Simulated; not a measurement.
# Mo(100) film, 1 layer, flat: channels in plane against thickness, part 2 of 2

Aim: the ballistic channels of flat films against thickness, first Mo(100) film, 1 layer, flat.

unnamed code; plane-wave DFT, PBE, PAW files; ballistic transport by layer matching (Landauer), zero bias; PAW set soft_1.

So far, lead conductance per cell (G₀): step 2 (with 1 layer) 2.48.

### 6. With 5 layers, thickness 7.867 A

The film grows to 5 layers.

System of this step: Mo(100) film, 5 layers, flat. The cell holds 5 atoms: 5 Mo. Cell: a = 17.294 Å, b = 3.147 Å, c = 3.147 Å, α = 90.0°, β = 90.0°, γ = 90.0°. It derives from Mo. Vacuum lies along a. The structure's axis is c.

The input, input.yaml:

```yaml
crystal:
  lattice:
    - [17.294, 0.0, 0.0]
    - [0.0, 3.147, 0.0]
    - [0.0, 0.0, 3.147]
  atoms:
    - { symbol: Mo, position: [0.2602058517, 0.0, 0.0] }
    - { symbol: Mo, position: [0.3511911646, 0.5, 0.5] }
    - { symbol: Mo, position: [0.4421764774, 0.0, 0.0] }
    - { symbol: Mo, position: [0.5331617902, 0.5, 0.5] }
    - { symbol: Mo, position: [0.624147103, 0.0, 0.0] }
kpoints:
  mp_grid: { grid: [1, 13, 13] }
hamiltonian:
  xc: pbe
  pseudopotentials: { kind: paw, paw: { folder: soft_1 } }
scf:
  occupations: { method: fermi_dirac, width: 0.1 }
output:
  transmission:
    leads: [[0, 0]]
    kmesh: [1, 30]
    e_range: [-0.27, 0.27]
    de: 0.036
```

Run with:

```bash
$ dft run input.yaml --threads 8 --pin off --max-ram 15360MiB --backend cpu --events-out ev --progress --plain --runs-dir out
```

Numbers of over 12 decimals in the logs are rounded to 6 here.

Log:

```text
[...]
Crystal: 5 atoms, lattice volume = 171.273 Å³
Basis set: ecut = 420 eV, 3385 PW (Γ)
Bands: 42, of which v1, the nominal top of the filled ones, is band 35 counted from 1 (34 counted from 0)
Symmetry: 16 space group operations
[...]
k-points: 28 of 169
[...]
k-point 27: bands = [... 31 lower, 6.8962, 6.9183, 8.9961, 9.0732, 9.1968, 9.3033, 9.4786, 9.5073, ... 3 higher]
--- Transmission ---
  basis      : 479 plane waves across, 6 finite elements along
  points     : 16, standing for a mesh of 1 x 30
[...]
crystal 0  : Mo5, at the sites [0, 0], period 3.1470 Å: whole cells are its period
[...]
filled         : 16.0 meV over the level at which it is neutral
    channels       : 4.700000e0 a spin
[...]
[key lines of the parts left out:]
SCF converged after 11 iterations
Free energy (F): -24776.052680 eV
Fermi energy:    7.544340 eV
```

Run time: 12 min. Hardware: 8 threads of Intel Xeon at 2.70GHz, shared host; peak memory 2.9 GiB.

Numbers from this step:

```
free energy                                    : -24776.0527 eV
energy at zero smearing                        : -24775.9374 eV
Fermi energy                                   : 7.544 eV
cell area                                      : 54.42 Å²
open channels per spin nearest the Fermi level : 5.033
estimated errors of the lead's conductance     : 0, 8.7, 0.6 % (band edges, k-mesh, distance from neutral)
lead conductance per cell                      : 4.860 G₀
```

Per spin. The open channels, zone mean, lead by energy, zero at the Fermi level:

| energy (eV) | open channels, zone mean, lead |
| --- | --- |
| -0.270 | 2.37 |
| -0.234 | 2.5 |
| -0.198 | 2.83 |
| -0.162 | 3.43 |
| -0.126 | 4.3 |
| -0.090 | 3.57 |
| -0.054 | 4.77 |
| -0.018 | 5.03 |
| 0.018 | 4.7 |
| 0.054 | 4.87 |
| 0.090 | 4.93 |
| 0.126 | 4.73 |
| 0.162 | 4.07 |
| 0.198 | 3.93 |
| 0.234 | 4.13 |
| 0.270 | 4.07 |

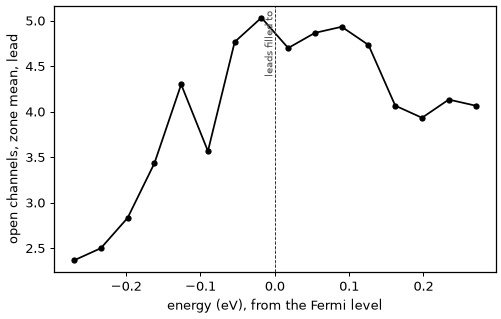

Open channels, zone mean, lead, plotted against energy.

The lead conductance per cell is 4.86 G₀, 42 % over the 3.42 G₀ of the last finished run.

### 7. All levels side by side

Times are for 8 threads of Intel Xeon at 2.70GHz, shared host. The series side by side:

| no. | layers | lead conductance per cell (G₀) | time | memory (GiB) |
| --- | --- | --- | --- | --- |
| 1 | 1 | 2.476 | 2.8 min | 1.1 |
| 2 | 2 | 2.743 | 3.7 min | 1.5 |
| 3 | 3 | 3.832 | 5.6 min | 1.9 |
| 4 | 4 | 3.421 | 8.3 min | 2.4 |
| 5 | 5 | 4.860 | 12 min | 2.9 |

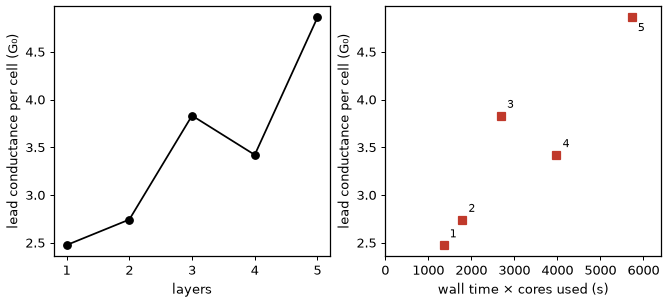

The series as plots; the last panel sets the first result against cost, with the runs numbered as in the table.

The runs together. The open channels, zone mean by energy, zero at the Fermi level:

| energy (eV) | 1 | 2 | 3 | 4 | 5 |
| --- | --- | --- | --- | --- | --- |
| -0.270 | 2.53 | 3.13 | 1.83 | 4.67 | 2.37 |
| -0.234 | 2.53 | 2.8 | 1.83 | 5.07 | 2.5 |
| -0.198 | 2.6 | 2.8 | 2.1 | 5.13 | 2.83 |
| -0.162 | 2.6 | 2.67 | 2.47 | 4.63 | 3.43 |
| -0.126 | 2.73 | 2.93 | 3.07 | 4.5 | 4.3 |
| -0.090 | 2.67 | 2.93 | 3 | 4.3 | 3.57 |
| -0.054 | 2.47 | 2.87 | 3.47 | 4.03 | 4.77 |
| -0.018 | 2.47 | 2.63 | 3.63 | 3.9 | 5.03 |
| 0.018 | 2.47 | 2.77 | 4.1 | 3.1 | 4.7 |
| 0.054 | 2.53 | 2.7 | 4.17 | 2.63 | 4.87 |
| 0.090 | 2.53 | 2.7 | 4.37 | 2.4 | 4.93 |
| 0.126 | 2.47 | 2.57 | 4.63 | 2.73 | 4.73 |
| 0.162 | 2.4 | 2.57 | 4.63 | 2.93 | 4.07 |
| 0.198 | 2.53 | 2.37 | 4.57 | 3.07 | 3.93 |
| 0.234 | 2.67 | 2.23 | 4.3 | 3.67 | 4.13 |
| 0.270 | 2.67 | 2.1 | 4.37 | 3.87 | 4.07 |

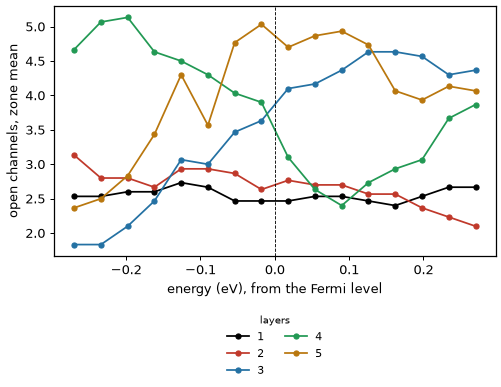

Open channels, zone mean against energy.

### 8. Results

- conductance per cell, 1 layer: 2.48 G₀
- conductance per cell, 2 layers: 2.74 G₀
- conductance per cell, 3 layers: 3.83 G₀
- conductance per cell, 4 layers: 3.42 G₀
- conductance per cell, 5 layers: 4.86 G₀

What this shows: The conductance per cell width goes from 2.48 G0 at 1 to 4.86 G0 at 5 layers. Over the film's own cross-section (layers × spacing × width) the conductance runs from 3.9 to 1.5×10¹⁵ S/m²; that nominal section leaves out the charge that spills into the vacuum, which flatters the thinnest films. The gains from one thickness to the next are 0.27, 1.1, -0.41 and 1.4 G0 per added layer; they differ by more than the error estimates allow, as expected where subbands cross the Fermi level in steps. The film repeats perfectly along the current, so nothing scatters; its faces are clean and not relaxed. Very thin films of this metal can turn magnetic, which an unpolarised run can't show. The program's error estimates for the conductances, leads' steps apart, run from 5.2 to 13 %.

[Logs are printed without paths, hosts, clocks, repeated set-up lines and the standing remarks that a program may print on its own settings, such as how far it seeks lower states.]

[Hosts, paths, dates, database ids (printed as entryN), source tags and the programs' standing remarks are cut or masked in the printed files.]
